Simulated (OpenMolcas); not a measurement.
## NiN4H12 (charge +1): single-point calculation (part 1 of 4)

System: NiN4H12, charge +1, multiplicity 2, SMILES [NH3]->[Ni+](<-[NH3])(<-[NH3])<-[NH3].
Method: NEVPT2/ANO-R1, sfX2C (OpenMolcas 26.06).

The geometry comes from this level: GFN2-xTB.

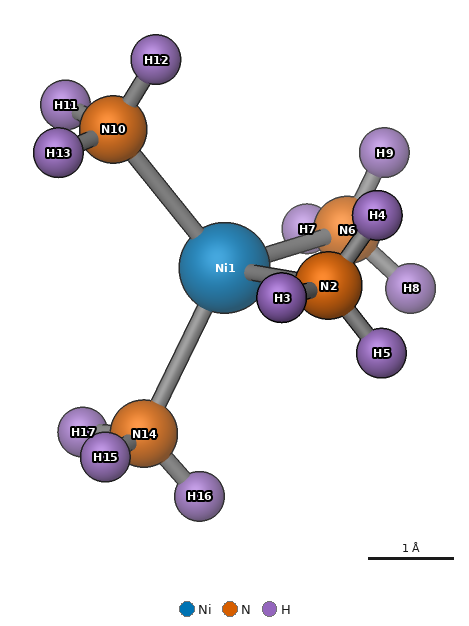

*The structure as given in the input (ball-and-stick view, seen at a tilt; atoms are numbered from 1 in the order of the input). Sticks mark near contacts.*

## Input file
```
>>> EXPORT MOLCAS_PRINT=2

&GATEWAY
  COORD=mol.xyz
  BASIS=ANO-R1
  GROUP=NoSym
  RICD

&SEWARD

&RASSCF
  FILEORB=$CurrDir/step2.RasOrb
  SPIN=2
  NACTEL=9 0 0
  INACTIVE=29
  RAS2=5
  ORBLISTING=NoCore
  ORBAPPEAR=Compact

&CASPT2
  SC-NEVPT2
```

## File mol.xyz
```
17

Ni     0.007380     0.003240    -0.186430
N      0.005040    -0.011800     1.897930
H     -0.939400     0.060620     2.268640
H      0.543680     0.763670     2.276340
H      0.411200    -0.872200     2.257640
N      2.131440     0.002220    -0.636740
H      2.261040    -0.103340    -1.640920
H      2.637190    -0.758090    -0.188660
H      2.587360     0.870430    -0.366030
N     -1.068170     1.837700    -0.627590
H     -1.014640     2.028490    -1.625990
H     -0.691310     2.651150    -0.147260
H     -2.054600     1.773590    -0.387620
N     -1.066640    -1.826280    -0.650090
H     -1.972750    -1.888350    -0.192280
H     -0.541960    -2.660530    -0.397880
H     -1.234870    -1.870520    -1.653050
```

Launched with:
```bash
export MOLCAS_MEM=1860
pymolcas step8.inp > step8.log
```

## What the program printed
```
--- Start Module: gateway ---

                                              &GATEWAY

                       available to each process: 1.9 GB of memory, 1 thread

++    Symmetry information:
      ---------------------

                    Character Table for C1

                             E
                    a        1  x, y, xy, Rz, z, xz, Ry, yz, Rx, I
--

++    Basis set information:
      ----------------------

      Basis set label: NI.ANO-R...5S4P2D1F.

      Electronic valence basis set:
      ------------------
      Associated Effective Charge  28.000000 au
      Associated Actual Charge     28.000000 au
      Nuclear Model: Finite nucleus - Gaussian distribution
        Gaussian exponent, Xi/bohr**(-2):  2.89964E+08

      Shell  nPrim  nBasis  Cartesian Spherical Contaminant
         s      20       5        X
         p      12       4        X
         d       9       2                 X
         f       5       1                 X

      Basis set label: N.ANO-R...3S2P1D.

      Electronic valence basis set:
      ------------------
      Associated Effective Charge   7.000000 au
      Associated Actual Charge      7.000000 au
      Nuclear Model: Finite nucleus - Gaussian distribution
        Gaussian exponent, Xi/bohr**(-2):  6.28656E+08

      Shell  nPrim  nBasis  Cartesian Spherical Contaminant
         s      13       3        X
         p       8       2        X
         d       4       1                 X

      Basis set label: H.ANO-R...2S1P.

      Electronic valence basis set:
      ------------------
      Associated Effective Charge   1.000000 au
      Associated Actual Charge      1.000000 au
      Nuclear Model: Finite nucleus - Gaussian distribution
        Gaussian exponent, Xi/bohr**(-2):  2.12482E+09

      Shell  nPrim  nBasis  Cartesian Spherical Contaminant
         s       7       2        X
         p       4       1        X

      Basis set label: N.ANO-R...3S2P1D.

      Electronic valence basis set:
      ------------------
      Associated Effective Charge   7.000000 au
      Associated Actual Charge      7.000000 au
      Nuclear Model: Finite nucleus - Gaussian distribution
        Gaussian exponent, Xi/bohr**(-2):  6.28656E+08

      Shell  nPrim  nBasis  Cartesian Spherical Contaminant
         s      13       3        X
         p       8       2        X
         d       4       1                 X

      Basis set label: H.ANO-R...2S1P.

      Electronic valence basis set:
      ------------------
      Associated Effective Charge   1.000000 au
      Associated Actual Charge      1.000000 au
      Nuclear Model: Finite nucleus - Gaussian distribution
        Gaussian exponent, Xi/bohr**(-2):  2.12482E+09

      Shell  nPrim  nBasis  Cartesian Spherical Contaminant
         s       7       2        X
         p       4       1        X

      Basis set label: N.ANO-R...3S2P1D.

      Electronic valence basis set:
      ------------------
      Associated Effective Charge   7.000000 au
      Associated Actual Charge      7.000000 au
      Nuclear Model: Finite nucleus - Gaussian distribution
        Gaussian exponent, Xi/bohr**(-2):  6.28656E+08

      Shell  nPrim  nBasis  Cartesian Spherical Contaminant
         s      13       3        X
         p       8       2        X
         d       4       1                 X

      Basis set label: H.ANO-R...2S1P.

      Electronic valence basis set:
      ------------------
      Associated Effective Charge   1.000000 au
      Associated Actual Charge      1.000000 au
      Nuclear Model: Finite nucleus - Gaussian distribution
        Gaussian exponent, Xi/bohr**(-2):  2.12482E+09

      Shell  nPrim  nBasis  Cartesian Spherical Contaminant
         s       7       2        X
         p       4       1        X

      Basis set label: N.ANO-R...3S2P1D.

      Electronic valence basis set:
      ------------------
      Associated Effective Charge   7.000000 au
      Associated Actual Charge      7.000000 au
      Nuclear Model: Finite nucleus - Gaussian distribution
        Gaussian exponent, Xi/bohr**(-2):  6.28656E+08

      Shell  nPrim  nBasis  Cartesian Spherical Contaminant
         s      13       3        X
         p       8       2        X
         d       4       1                 X

      Basis set label: H.ANO-R...2S1P.

      Electronic valence basis set:
      ------------------
      Associated Effective Charge   1.000000 au
      Associated Actual Charge      1.000000 au
      Nuclear Model: Finite nucleus - Gaussian distribution
        Gaussian exponent, Xi/bohr**(-2):  2.12482E+09

      Shell  nPrim  nBasis  Cartesian Spherical Contaminant
         s       7       2        X
         p       4       1        X
--

++    Molecular structure info:
      -------------------------

                    ************************************************
                    **** Cartesian Coordinates / bohr, angstrom ****
                    ************************************************

     Center  Label                x              y              z                     x              y              z
        1      NI1              0.013946       0.006123      -0.352302              0.007380       0.003240      -0.186430
        2      N2               0.009524      -0.022299       3.586568              0.005040      -0.011800       1.897930
        3      H3              -1.775209       0.114555       4.287108             -0.939400       0.060620       2.268640
        4      H4               1.027406       1.443127       4.301659              0.543680       0.763670       2.276340
        5      H5               0.777055      -1.648219       4.266321              0.411200      -0.872200       2.257640
        6      N6               4.027838       0.004195      -1.203264              2.131440       0.002220      -0.636740
        7      H7               4.272746      -0.195284      -3.100889              2.261040      -0.103340      -1.640920
        8      H8               4.983567      -1.432582      -0.356516              2.637190      -0.758090      -0.188660
        9      H9               4.889402       1.644874      -0.691696              2.587360       0.870430      -0.366030
       10      N10             -2.018549       3.472750      -1.185973             -1.068170       1.837700      -0.627590
       11      H11             -1.917392       3.833291      -3.072676             -1.014640       2.028490      -1.625990
       12      H12             -1.306387       5.009947      -0.278281             -0.691310       2.651150      -0.147260
       13      H13             -3.882631       3.351599      -0.732496             -2.054600       1.773590      -0.387620
       14      N14             -2.015657      -3.451169      -1.228492             -1.066640      -1.826280      -0.650090
       15      H15             -3.727957      -3.568464      -0.363357             -1.972750      -1.888350      -0.192280
       16      H16             -1.024156      -5.027673      -0.751884             -0.541960      -2.660530      -0.397880
       17      H17             -2.333566      -3.534771      -3.123812             -1.234870      -1.870520      -1.653050

                    *************************************************
                    **** InterNuclear Distances / bohr, angstrom ****
                    *************************************************

     Atom centers         bohr        angstrom
   12 H12      10 N10     1.921993        1.017075
   15 H15      14 N14     1.922027        1.017093
    3 H3        2 N2      1.922168        1.017168
    5 H5        2 N2
    8 H8        6 N6
    4 H4        2 N2      1.922216        1.017193
   13 H13      10 N10     1.922270        1.017222
   16 H16      14 N14     1.922393        1.017287
    9 H9        6 N6      1.922452        1.017318
   11 H11      10 N10     1.923504        1.017875
   17 H17      14 N14     1.923614        1.017933
    7 H7        6 N6      1.923734        1.017996
   17 H17      15 H15     3.092826        1.636653
   12 H12      11 H11     3.092974        1.636732
    8 H8        7 H7      3.093179        1.636840
   17 H17      16 H16     3.093437        1.636976
    9 H9        7 H7      3.093644        1.637086
   13 H13      11 H11
   16 H16      15 H15     3.096899        1.638809
    9 H9        8 H8      3.097088        1.638908
   13 H13      12 H12     3.097332        1.639038
    4 H4        3 H3      3.101607        1.641300
    5 H5        4 H4      3.101668        1.641332
    5 H5        3 H3      3.101912        1.641461
    2 N2        1 NI1     3.938975        2.084416
    6 N6        1 NI1     4.103105        2.171269
   14 N14       1 NI1     4.103641        2.171553
   10 N10       1 NI1     4.104089        2.171790
    5 H5        1 NI1     4.964963        2.627345
    3 H3        1 NI1     4.973626        2.631930
    4 H4        1 NI1     4.975081        2.632700
   17 H17       1 NI1     5.072475        2.684238
    7 H7        1 NI1     5.072739        2.684378
   11 H11       1 NI1     5.077176        2.686726
   13 H13       1 NI1     5.149765        2.725138
    9 H9        1 NI1     5.154684        2.727741
   16 H16       1 NI1     5.155232        2.728032
    8 H8        1 NI1     5.173685        2.737796
   15 H15       1 NI1     5.174904        2.738441
   12 H12       1 NI1     5.175618        2.738819
--

            Nuclear Potential Energy            392.52841099 au

--- Stop Module: gateway /rc=_RC_ALL_IS_WELL_ ---
--- Module gateway spent 2 seconds ---

--- Start Module: seward ---

                                              &SEWARD

                       available to each process: 1.9 GB of memory, 1 thread

               SEWARD will generate:
                  Multipole Moment integrals up to order  2
                  Kinetic Energy integrals
                  Nuclear Attraction integrals (finite nuclei - Gaussian type)
                  One-Electron Hamiltonian integrals
                  Velocity integrals
                  Relativistic X2C integrals
                  Orbital angular momentum around (  0.0066   0.0031  -0.1623 )
                  Velocity quadrupole around (  0.0066   0.0031  -0.1623 )
                  Atomic mean-field integrals
                  RI decomposed two-electron repulsion integrals stored Cholesky style
                   - acCD auxiliary basis
                   - CD Threshold:   1.00E-04

                   Integrals are discarded if absolute value <: 1.00E-14
                   Integral cutoff threshold is set to       <: 1.00E-16

            Nuclear Potential Energy            392.52841099 au

      Basis set specifications :
      Symmetry species         a
      Basis functions          150

--- Stop Module: seward /rc=_RC_ALL_IS_WELL_ ---
--- Module seward spent 10 seconds ---

--- Start Module: rasscf ---

                                              &RASSCF

                       available to each process: 1.9 GB of memory, 1 thread

      Header of the ONEINT file:
      --------------------------

      OrdInt status: non-squared

      Cartesian coordinates in angstrom:
      -----------------------------------------------------
      No.  Label        X            Y            Z
      -----------------------------------------------------
       1   NI1        0.00738000   0.00324000  -0.18643000
       2   N2         0.00504000  -0.01180000   1.89793000
       3   H3        -0.93940000   0.06062000   2.26864000
       4   H4         0.54368000   0.76367000   2.27634000
       5   H5         0.41120000  -0.87220000   2.25764000
       6   N6         2.13144000   0.00222000  -0.63674000
       7   H7         2.26104000  -0.10334000  -1.64092000
       8   H8         2.63719000  -0.75809000  -0.18866000
       9   H9         2.58736000   0.87043000  -0.36603000
      10   N10       -1.06817000   1.83770000  -0.62759000
      11   H11       -1.01464000   2.02849000  -1.62599000
      12   H12       -0.69131000   2.65115000  -0.14726000
      13   H13       -2.05460000   1.77359000  -0.38762000
      14   N14       -1.06664000  -1.82628000  -0.65009000
      15   H15       -1.97275000  -1.88835000  -0.19228000
      16   H16       -0.54196000  -2.66053000  -0.39788000
      17   H17       -1.23487000  -1.87052000  -1.65305000
      -----------------------------------------------------
      Nuclear repulsion energy =  392.52841099

++    Wave function specifications:
      -----------------------------

      Number of closed shell electrons          58
      Number of electrons in active shells       9
      Max number of holes in RAS1 space          0
      Max nr of electrons in RAS3 space          0
      Number of inactive orbitals               29
      Number of active orbitals                  5
      Number of secondary orbitals             116
      Spin quantum number                      0.5
      State symmetry                             1
--

++    Orbital specifications:
      -----------------------

      Symmetry species                           1
                                                 a
      Frozen orbitals                            0
      Inactive orbitals                         29
      Active orbitals                            5
      RAS1 orbitals                              0
      RAS2 orbitals                              5
      RAS3 orbitals                              0
      Secondary orbitals                       116
      Deleted orbitals                           0
      Number of basis functions                150
--

++    CI expansion specifications:
      ----------------------------

      Number of CSFs                             5
      Number of determinants                     5
      Number of root(s) required                 1
      Root chosen for geometry opt.              1
      CI root used                               1

      highest root included in the CI            1
      max. size of the explicit Hamiltonian      5
--

++    Optimization specifications:
      ----------------------------

      RASSCF algorithm: LK RI/DF
      Maximum number of macro iterations       200
      Maximum number of SX iterations          100
      Threshold for RASSCF energy            1.000E-08
      Threshold for max MO rotation          1.000E-01
      Threshold for max BLB element          1.000E-04
      Level shift parameter                  5.000E-01
      Make Quasi-Newton update
--

      The MO-coefficients are taken from the file:
      step2.RasOrb
      Title: RASSCF average (pseudo-natural) orbitals

      Total molecular charge    1.00

      ************************************************************************************************************************
      *                                            Wave function control section                                             *
      ************************************************************************************************************************

                                         RASSCF iterations: Energy and convergence statistics
                                         ----------------------------------------------------

          iter iter root      energy       change     param      element    value   shift minimum  type update hh:mm:ss
 Nr of preliminary CI iterations:   1
      Total energies have been shifted. Add                -1000.00 au
        1   1   15    1  -743.95614081    0.00E+00  -4.40E-03   12 144 1  6.46E-02*  0.22   0.00    SX    NO    0:00:01
        2   1   16    1  -743.95840668   -2.27E-03* -1.65E-03   11 150 1 -7.21E-03*  0.22   0.00    SX    NO    0:00:00
        3   1   17    1  -743.95858127   -1.75E-04*  8.95E-04   34  50 1  1.83E-03*  0.22   0.00    SX    NO    0:00:01
        4   1   17    1  -743.95862241   -4.11E-05* -6.10E-04   32  49 1 -1.26E-03*  0.22   0.00    SX    NO    0:00:01
        5   1   15    1  -743.95863505   -1.26E-05* -8.82E-04   30 116 1  7.72E-04*  0.22   1.81    QN   YES    0:00:01
        6   1   13    1  -743.95864111   -6.06E-06* -4.97E-04   11 141 1 -8.70E-04*  0.22   0.77    QN   YES    0:00:01
        7   1   10    1  -743.95864220   -1.09E-06* -5.45E-05   32 131 1  9.09E-05   0.22   1.00    QN   YES    0:00:01
        8   1    9    1  -743.95864225   -5.16E-08*  5.48E-05   32  37 1 -3.39E-05   0.22   1.34    QN   YES    0:00:01
        9   1    7    1  -743.95864227   -1.34E-08*  1.16E-05   32  37 1 -8.55E-06   0.22   1.07    QN   YES    0:00:01
       10   1    7    1  -743.95864227   -8.74E-10   6.09E-06   34  48 1  3.16E-06   0.22   1.14    QN   YES    0:00:01
      Convergence after 10 iterations
       11   1    7    1  -743.95864227   -1.91E-10   6.09E-06   30  37 1 -9.28E-07   0.22   1.14    QN   YES    0:00:01

      ************************************************************************************************************************
                                                      Wave function printout:
                       occupation of active orbitals, and spin coupling of open shells (u,d: Spin up or down)
      ************************************************************************************************************************

      Note: transformation to natural orbitals
      has been made, which may change the order of the CSFs.

      printout of CI-coefficients larger than  0.05 for root  1
      energy=   -1743.958642
      conf/sym  11111     Coeff  Weight
             1  2222u   1.00000 1.00000

      Natural orbitals and occupation numbers for root  1
      sym 1:   2.000000   2.000000   2.000000   2.000000   1.000000
```

Time and hardware: the OpenMolcas run behind this (17 atoms in its input) took 32 s of wall time on one thread of Arm Neoverse V1. The host was shared with other jobs.
